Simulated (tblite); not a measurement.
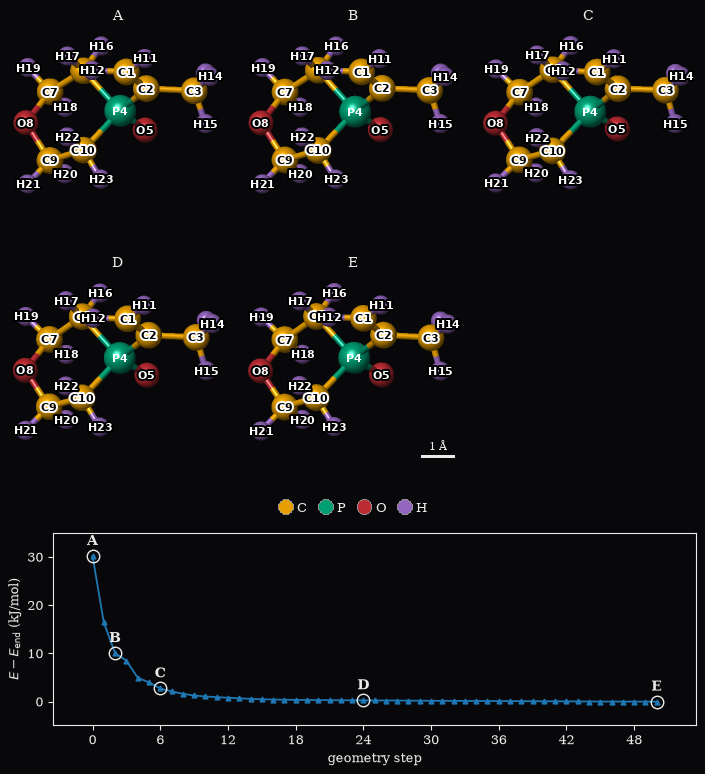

Frames of a relaxation of C7H13O2P, marked on the history of the run. A ball-and-stick model, seen from a free direction.

Computed with tblite, GFN2-xTB geometry optimisation, gas phase. 

### Describe the path.

An O atom moves most after the best rigid fit: 0.15 Å. By element the largest moves are O 0.15 Å, H 0.11 Å, C 0.08 Å, P 0.04 Å. Some distances before and after: C–P 1.764 → 1.831 Å, C–P 1.790 → 1.843 Å, O–P 1.519 → 1.468 Å, C–O 1.435 → 1.407 Å. Among the angles between lasting bonds that change: C–P–O 121.5° → 114.4°, O–P–C 109.9° → 113.1°, P–C–C 109.0° → 106.0°. After 50 geometry steps the energy has fallen by 30.2 kJ/mol. From step 0 to 2: the P atom moves most (0.04 Å), energy −20.1 kJ/mol. From step 2 to 6: an O atom moves most (0.08 Å), energy −7.31 kJ/mol. From step 6 to 24: H atoms move most (0.06 Å), energy −2.47 kJ/mol. From step 24 to 50: an H atom moves most (0.07 Å), energy −0.27 kJ/mol.

```
step  E − E(0), kJ/mol
   0              0.00
   1            -13.76
   2            -20.14
   3            -21.68
   4            -25.21
   5            -26.19
   6            -27.45
   7            -28.05
   8            -28.56
   9            -28.91
  10            -29.11
  12            -29.37
  14            -29.61
  16            -29.75
  18            -29.82
  21            -29.88
  23            -29.91
  25            -29.94
  27            -29.96
  29            -29.99
  31            -30.02
  33            -30.03
  35            -30.05
  37            -30.07
  39            -30.10
  42            -30.13
  44            -30.16
  46            -30.17
  48            -30.18
  50            -30.19
```
